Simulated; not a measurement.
## Single-point calculation of ZnOs2

The run: single-point calculation of ZnOs2 (6 atoms in the cell). Method and program: DFT PBE, scalar-relativistic, plane waves, PAW, no spin polarisation.

The structure was made by swapping elements on the sites of another compound; it need not be a known phase. It belongs to a series of runs on one base structure; here: 2H molybdenite type (P6_3/mmc, No. 194). Figures and captions count atoms from 1; the log counts them from 0 in places.

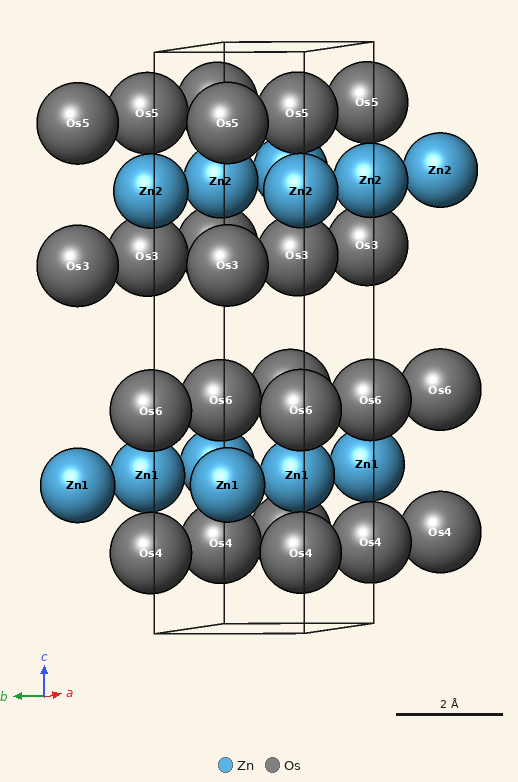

The structure (spheres-only view of the cell of the calculation, repeated 3 × 2 × 1, seen at an oblique angle; atoms are numbered from 1 in the order of the input).

**The input**
```yaml
crystal:
  lattice:
    - [2.8314233118, 0.0, 0.0]
    - [-1.4157116559, 2.4520845169, 0.0]
    - [0.0, 0.0, 11.0130756027]
  atoms:
    - { symbol: Zn, position: [0.3333333333, 0.6666666667, 0.25] }
    - { symbol: Zn, position: [0.6666666667, 0.3333333333, 0.75] }
    - { symbol: Os, position: [0.3333333333, 0.6666666667, 0.6275] }
    - { symbol: Os, position: [0.6666666667, 0.3333333333, 0.1275] }
    - { symbol: Os, position: [0.3333333333, 0.6666666667, 0.8725] }
    - { symbol: Os, position: [0.6666666667, 0.3333333333, 0.3725] }
basis:
  ecutwfc: 420
kpoints:
  mp_grid: { grid: [6, 6, 2] }
hamiltonian:
  xc: pbe
scf:
  occupations: { method: gaussian, width: 0.1 }
  lower_state_search: "off"
output:
  forces: true
  stress: true
  eigenvalues: true
```

Machine: 1 thread of Intel Xeon (Granite Rapids), 192 GiB of memory available, shared host.

Run as:
```bash
dft run input.yaml --threads 1 --pin off --max-ram 2560MiB --backend cpu --events-out ev --progress --plain --runs-dir out
```

**The program's output**
```
Engine: dft, x86_64-unknown-linux-gnu
Pseudopotentials: kind: paw
Pseudopotential: Zn, paw, valence charge 12, recommended cutoff 420 eV (normal), Zn.paw
Pseudopotential: Os, paw, valence charge 16, recommended cutoff 420 eV (normal), Os.paw
Functional definition: PBE
  parameter kappa = 0.804
  parameter beta = 0.06672455060314922
  exchange = pbe_x(kappa = kappa, mu = beta*pi^2/3)
  correlation = pbe_c(beta = beta)
Crystal: 6 atoms, lattice volume = 76.463 Å³
Basis set: ecut = 420 eV, 1501 PW (Γ), exchange–correlation on 40×40×150 points (8 copies of the dense FFT grid, shifted against one another)
Bands: 53, of which v1, the nominal top of the filled ones, is band 44 counted from 1 (43 counted from 0)
Symmetry: 24 space group operations
Space group: P63/mmc (ITA 194), of the structure as read, at distance tolerance 4.2e-5 Å
k-points: 14 of 72
Non-local potential: Zn, projectors of the file, l = 0: 2, l = 1: 2, l = 2: 3, l = 3: 1
Non-local potential: Os, projectors of the file, l = 0: 3, l = 1: 2, l = 2: 2, l = 3: 1
PAW form: soft (Blöchl's): semilocal exchange-correlation on the pseudo side does not see the compensation charge
PAW one-centre angular grid: Zn, 590 points (default); XC on 64 Gauss nodes
PAW one-centre angular grid: Os, 590 points (default); XC on 64 Gauss nodes
Initial density: superposition of atomic densities (neutral atoms: chi_scale 0, normalization atom), corrected by the library's trained network
Initial wavefunctions: pseudopotential atomic-orbital guess
Functional: x = pbe(κ = 0.804, μ = 0.2195149727645171), c = pbe(β = 0.06672455060314922)
SCF iter   1: F=—  HF=-52156.750613 eV  |F-HF|=—  |Δ(HF+E_count)|=         —  Δρ=1.90e-2  dr2=2.40e-1  ethr=1.77e-3  ⟨swp⟩=6.6  Hψ=2791  notcnv=0
preconditioner: auto → Kerker (q_TF=auto, 2.793 Å⁻¹)  [metal: Δε(μ)=0.035 eV  Ē_g=9.047 eV  σ=0.100 eV  W_gap=0.19  n_scr=26 (ndim 8)  ℏωp=31.8 eV  f_vac=0.000  D(μ)=4.72/eV (n_scr^D=52)]
SCF iter   2: F=—  HF=-52156.712247 eV  |F-HF|=—  |Δ(HF+E_count)|=   3.84e-2  Δρ=6.89e-3  dr2=4.50e-2  ethr=2.73e-4  ⟨swp⟩=2.0  Hψ=1284  notcnv=0  defer=22
SCF iter   3: F=—  HF=-52156.701382 eV  |F-HF|=—  |Δ(HF+E_count)|=   1.09e-2  Δρ=4.73e-3  dr2=2.54e-2  ethr=5.12e-5  ⟨swp⟩=2.0  Hψ=1019  notcnv=0  defer=22
SCF iter   4: F=—  HF=-52156.696048 eV  |F-HF|=—  |Δ(HF+E_count)|=   5.33e-3  Δρ=1.32e-3  dr2=1.27e-3  ethr=2.89e-5  ⟨swp⟩=2.0  Hψ=966  notcnv=0  defer=22
SCF iter   5: F=—  HF=-52156.696334 eV  |F-HF|=—  |Δ(HF+E_count)|=   2.86e-4  Δρ=3.40e-4  dr2=1.70e-4  ethr=1.45e-6  ⟨swp⟩=2.0  Hψ=1099  notcnv=0  defer=22
SCF iter   6: F=—  HF=-52156.696294 eV  |F-HF|=—  |Δ(HF+E_count)|=   4.04e-5  Δρ=8.50e-5  dr2=5.52e-6  ethr=1.93e-7  ⟨swp⟩=2.0  Hψ=960  notcnv=0  defer=22
SCF iter   7: F=—  HF=-52156.696286 eV  |F-HF|=—  |Δ(HF+E_count)|=   7.24e-6  Δρ=4.51e-5  dr2=2.21e-6  ethr=6.28e-9  ⟨swp⟩=2.0  Hψ=1089  notcnv=0  defer=22
SCF iter   8: F=-52156.696286 eV  HF=-52156.696286 eV  |F-HF|=6.84e-10  |Δ(HF+E_count)|=   2.37e-7  Δρ=8.37e-6  dr2=4.68e-8  ethr=1.14e-10  ⟨swp⟩=9.4  Hψ=3381  notcnv=0
SCF 1 converged in 8 iterations: F = -52156.696286 eV  dr2 = 4.68e-8
  greatest PAW one-centre occupation: 1.000 electrons in one spin orbital (limit 2), on the Os atom at site 5 (counted from 0), in its partial waves of l = 0
SCF converged after 8 iterations
Free energy (F): -52156.696286 eV
Harris-Foulkes:  -52156.696286 eV  (|F-HF|=6.84e-10)
Internal energy: -52156.667470 eV  (E = F + TS)
E sigma→0 (E₀):  -52156.681878 eV
Entropy (-TS):   -0.028817 eV (-4.803 meV/atom)
Fermi energy:    23.455923 eV
--- Per-component energies (eV) ---
  E_band       = -54.167092
  E_kinetic    = 2568.271190
  E_local      = -7596.876922  (includes V_loc(G=0)·N_el)
  E_nonlocal   = 1222.180662
  E_hartree    = 3312.123429
  E_xc         = -1363.215462
  E_vxc        = -1268.807702  (∫ρ·V_xc dr)
  E_paw        = -39689.281179  (= ΣΔE_a)
  E_vpaw       = -1603.179182  (= ΣTr[D̂ρ^β])
  E_aug_tail   = -0.001133  (compensation charges beyond the density's cutoff)
  E_ewald      = -10609.868055
  E_smearing   = -0.028817  (= −TS)
  E_closure    = 0.000000  (closes the sum)
  Σ components = -52156.696286   (vs F -52156.696286, Δ=0.00e0)
--- Forces (eV/Å), atoms counted from 1 ---
  atom   1  Zn     0.00000000    -0.00000000     0.00000000
  atom   2  Zn     0.00000000     0.00000000     0.00000000
  atom   3  Os    -0.00000000     0.00000000   -15.60825413
  atom   4  Os     0.00000000    -0.00000000   -15.60825413
  atom   5  Os     0.00000000     0.00000000    15.60825413
  atom   6  Os    -0.00000000    -0.00000000    15.60825413
  max |Σ_I F_I| component: 1.85e-17 eV/Å
--- Stress (GPa, compression-positive) ---
      111.733876       0.000000       0.000000
       -0.000000     111.733876       0.000000
        0.000000       0.000000     131.619685
  P = ⅓ Tr σ = 118.3625 GPa (1183.625 kbar)
--- Band table (eV; the first three rows and the last of 14) ---
  k-point 0: bands = ["-62.7789", "-62.7756", "-62.7561", "-62.7528", "-22.6973", "-22.6197", "-22.3194", "-22.2377", "-22.0635", "-22.0635", "-22.0571", "-22.0571", "-22.0346", "-22.0346", "-22.0283", "-22.0283", "11.5727", "12.1461", "12.9483", "12.9713", "13.5983", "13.5983", "13.6096", "13.6096", "13.6935", "13.6935", "13.7076", "13.7076", "14.7686", "15.5571", "19.4952", "19.5079", "20.0699", "20.0699", "20.1480", "20.2169", "20.2169", "20.5042", "21.6803", "21.6803", "21.7651", "21.7651", "23.0007", "23.0007", "23.4479", "23.4479", "23.9939", "23.9939", "24.2257", "24.2257", "26.3659", "29.5155", "29.8744"]
  k-point 1: bands = ["-62.7774", "-62.7774", "-62.7543", "-62.7543", "-22.6626", "-22.6626", "-22.2745", "-22.2745", "-22.0607", "-22.0607", "-22.0607", "-22.0607", "-22.0311", "-22.0311", "-22.0311", "-22.0311", "11.8277", "11.8277", "12.9561", "12.9561", "13.6039", "13.6039", "13.6039", "13.6039", "13.7005", "13.7005", "13.7005", "13.7005", "15.2021", "15.2021", "19.5314", "19.5314", "20.1413", "20.1413", "20.1413", "20.1413", "20.2571", "20.2571", "21.7183", "21.7183", "21.7183", "21.7183", "23.2084", "23.2084", "23.2084", "23.2084", "24.1315", "24.1315", "24.1315", "24.1315", "27.4595", "27.4595", "32.0908"]
  k-point 2: bands = ["-62.7688", "-62.7660", "-62.7467", "-62.7439", "-22.6690", "-22.6019", "-22.3022", "-22.2302", "-22.2072", "-22.2022", "-22.1714", "-22.1648", "-22.0972", "-22.0894", "-22.0704", "-22.0625", "12.3429", "12.6964", "13.2174", "13.2656", "13.4650", "13.5468", "13.6273", "13.6857", "13.6920", "13.7750", "13.9099", "13.9264", "16.0099", "16.6803", "18.8896", "19.1672", "19.6761", "20.0040", "20.0765", "20.4385", "20.7510", "20.8951", "20.9221", "21.1882", "22.1615", "22.2511", "22.3770", "22.5313", "22.7859", "23.1387", "23.5591", "23.9708", "24.3174", "24.5236", "26.6305", "30.9605", "31.2979"]
  k-point 13: bands = ["-62.7327", "-62.7327", "-62.7131", "-62.7131", "-22.5538", "-22.5538", "-22.4695", "-22.4695", "-22.4426", "-22.4426", "-22.4156", "-22.4156", "-22.4077", "-22.4077", "-22.2171", "-22.2171", "13.5484", "13.5484", "13.8297", "13.8297", "13.8716", "13.8716", "14.0405", "14.0405", "14.1247", "14.1247", "16.7782", "16.7782", "17.3757", "17.3757", "19.0661", "19.0661", "19.7295", "19.7295", "20.1030", "20.1030", "20.3923", "20.3923", "21.1138", "21.1138", "21.2063", "21.2063", "22.7335", "22.7335", "24.1690", "24.1690", "25.8194", "25.8194", "28.5154", "28.5154", "29.0116", "29.0116", "30.4317"]
```

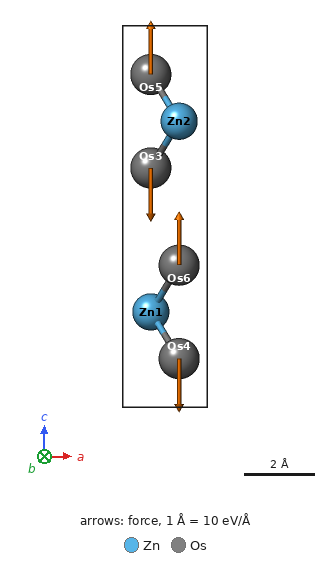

Forces on the atoms as orange arrows (ball-and-stick view of the cell of the calculation, along the b axis; atoms are numbered from 1 in the order of the input). The largest act on all 4 Os atoms (15.61 eV/Å). The geometry is not a stationary point of this energy.

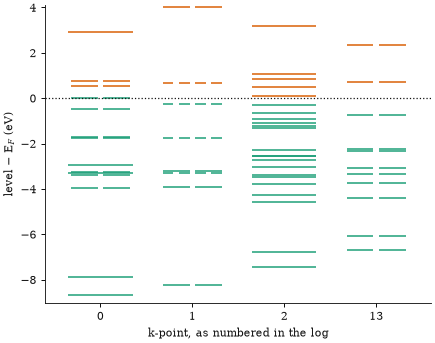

Kohn–Sham levels near the Fermi level (dotted) at the few k-points that the log prints; levels within 0.02 eV of each other stand side by side. The system is metallic on the full mesh.

**Key numbers**

```csv
quantity,value
outcome,converged
space group (tolerance 0.01 Å),P6₃/mmc (194)
electrons treated,88
free energy,−52156.6963 eV
Fermi energy,23.456 eV
gap on the k-point mesh,none (metallic)
pressure,118.36 GPa
largest force (length of the vector),15.608 eV/Å
wall time,1.9 s
peak memory,0.41 GiB
```

**Notes**

Spin–orbit coupling is left out, which matters for Os. The cell is under a pressure of 118 GPa at this level, so it is not at its equilibrium volume.
